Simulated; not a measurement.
## Saddle-point search, with input and output: C2H6F3SiZn (charge +1)

- system: C2H6F3SiZn, charge +1, multiplicity 2
- method: UKS PBE0-D4/def2-SVP

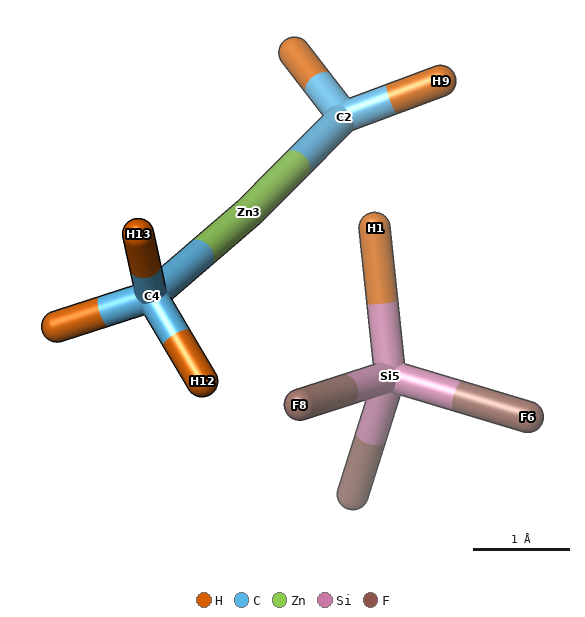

Figure 1. The input geometry (stick view, seen at a tilt; atoms are numbered from 1 in the order of the input). Sticks mark near contacts.

Outcome:

```tsv
quantity	value
outcome	refused by the program
hardware	4 CPU threads, shared host
```

What went wrong:

This input holds a deliberate fault: wrong charge. The program refused the input: “a molecule whose nuclei and cores have a total charge of 89 cannot have a net charge of 1 together with 1 unpaired electrons”

The input:
```yaml
crystal:
  periodic: [false, false, false]
  atoms:
    - {symbol: H, position_ang: [0.606100, -0.848000, 1.679400]}
    - {symbol: C, position_ang: [-0.060600, -1.792800, 0.613800]}
    - {symbol: Zn, position_ang: [-0.662400, -0.459700, -0.834600]}
    - {symbol: C, position_ang: [-1.320500, 0.760400, -2.303000]}
    - {symbol: Si, position_ang: [1.257500, 0.545800, 1.924500]}
    - {symbol: F, position_ang: [2.760100, 0.510700, 1.402800]}
    - {symbol: F, position_ang: [1.280900, 1.797000, 2.914800]}
    - {symbol: F, position_ang: [0.479700, 1.195600, 0.659200]}
    - {symbol: H, position_ang: [0.769600, -2.465200, 0.422600]}
    - {symbol: H, position_ang: [-0.773400, -2.288500, 1.266200]}
    - {symbol: H, position_ang: [-2.151800, 1.364700, -1.951600]}
    - {symbol: H, position_ang: [-0.531100, 1.444300, -2.601100]}
    - {symbol: H, position_ang: [-1.653900, 0.235700, -3.193000]}
basis:
  gaussian: {orbitals: def2-SVP}
total_charge: 1
magnetization: {spin_polarized: true, initial_magnetization: 1}
hamiltonian: {xc: pbe0, dispersion: d4}
saddle:
  max_steps: 30
  mode_guess:
    - [0.4766, 0.3751, 0.5406]
    - [-0.3253, -0.3027, -0.3383]
    - [-0.0491, -0.0069, -0.0612]
    - [-0.0174, 0.0177, -0.0214]
    - [-0.0237, 0.0129, -0.0521]
    - [-0.0338, -0.0418, 0.0459]
    - [0.0278, -0.0237, -0.0215]
    - [0.0058, 0.0205, -0.0306]
    - [0.0313, -0.0117, -0.0015]
    - [-0.0295, -0.0324, 0.0055]
    - [-0.0341, -0.0037, -0.0285]
    - [-0.0323, 0.0251, -0.0397]
    - [0.0036, -0.0284, 0.0028]
```

Launch command:
```bash
dft run in.yaml --threads 4 --pin off --events-out ev --progress --plain --max-ram 66560MiB --backend cpu
```

Output:
```
Error: a molecule whose nuclei and cores have a total charge of 89 cannot have a net charge of 1 together with 1 unpaired electrons
```

Cost: the run behind this (13 atoms in its input) lasted 0.05 s of wall time on 4 threads of AMD EPYC 7R13. The machine was shared with other jobs. The program was a development build.
